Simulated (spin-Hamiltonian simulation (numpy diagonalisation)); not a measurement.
# A muon and two ¹H nuclei

Without an applied field, a muon's spin precesses in the fields of nearby nuclear moments. The curve is computed for a muon at rest with two ¹H nuclei on opposite sides, both 1.25 Å away, averaged over a powder.

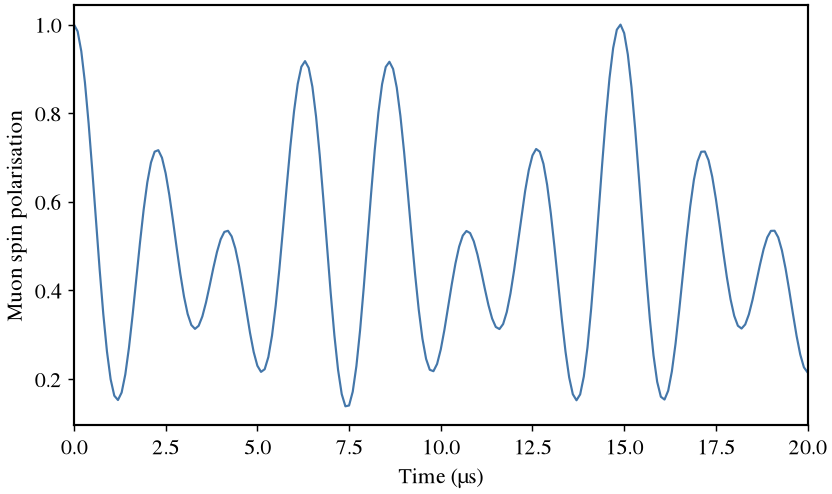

The polarisation first falls to 0.15 at 1.2 µs. Several frequencies overlap in the signal; the strongest parts are near 0.47 and 0.34 MHz. They scale with the dipolar frequency (μ₀/4π) h γ_μ γ_n / r³, 0.198 MHz for the ¹H nuclei, and so with 1/r³: the signal measures the distance to them. For this arrangement of nuclei a share of 0.49 doesn't oscillate.
